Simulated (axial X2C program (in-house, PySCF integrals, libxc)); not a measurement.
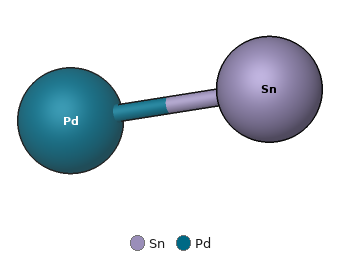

Figure 1. The molecule at the reference distance of 2.436 Å.

# Run report: SnPd⁺, relativistic diatomic calculation

System: SnPd⁺, single determinant with Ω = 1/2.
Method: B97-3, two-component X2C with atomic mean-field Coulomb and Gaunt terms, Sn dyall-v3z, Pd dyall-v3z (cores contracted) (axial X2C program (in-house, PySCF integrals, libxc)).

## Input
```
{"zs": [50, 46], "q": 1, "bas": ["dyall-v3z", "dyall-v3z"], "levels": ["PBE0", "HF", "B97-3", "r2SCAN0"], "cc": false, "r0": 2.6, "npts": 10, "nst": 2, "ntry": 6}
```

The line is the task of a batch: nuclear charges, charge, bases, the levels to run, a first guess of the distance and further settings. This report covers B97-3 with spin-orbit coupling. The log is that of the reference distance 2.436 Å.

Hardware: 1 thread of Arm Neoverse N1, 98 GiB of memory available, shared host.

Launched within a batch (the task file carries these settings):
```bash
python <driver script> task.json out
```

## The program's output
```
two-component X2C + atomic mean field  B97-3
basis functions 226  fitting functions 1218  grid points 5801
iter        total energy     max residual
   1     -11216.376521667     5.08e-02
   2     -11216.376942595     6.17e-03
   3     -11216.377284657     1.43e-02
   4     -11216.377374494     1.43e-03
   5     -11216.377390264     1.88e-03
   6     -11216.377394157     6.02e-04
   7     -11216.377395485     4.37e-04
   8     -11216.377396075     7.26e-05
   9     -11216.377396140     3.87e-05
  10     -11216.377396164     7.36e-06
  11     -11216.377396169     4.27e-06
converged
one-electron -16414.83605203  Coulomb 5015.99793538  exact exchange -82.49803064  xc functional -228.53629421  nuclear repulsion 499.63365563  atomic mean-field constant -6.13861030
```

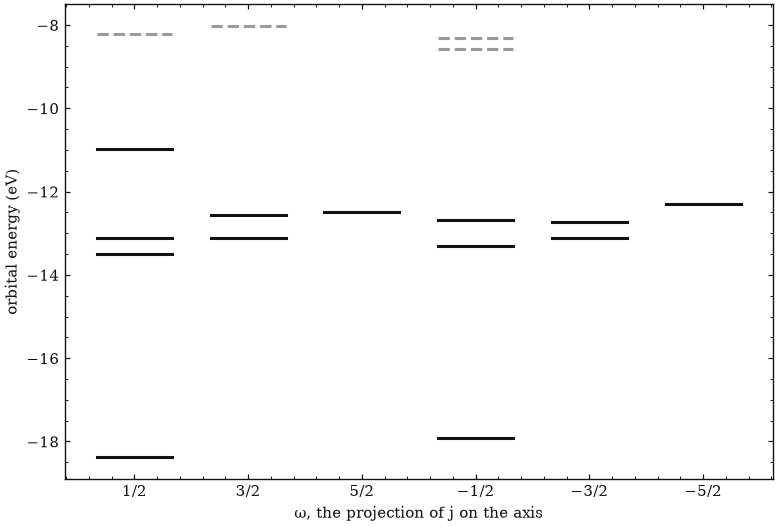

Figure 2. Orbital energies near the frontier at 2.44 Å, filled (solid) and empty (dashed). The highest filled spinor (1/2; 57 % Sn p, 26 % Pd s) lies at −10.97 eV, the lowest empty one (−1/2; 53 % Sn p, 27 % Pd s) at −8.58 eV.

## Outcome

```
   quantity                                        value
    outcome  not converged in a step after the SCF shown
  wall time                                         28 s
peak memory                                     0.56 GiB
```

## What went wrong

The SCF whose log is shown converged, but a later step did not. The run therefore gave no full result.
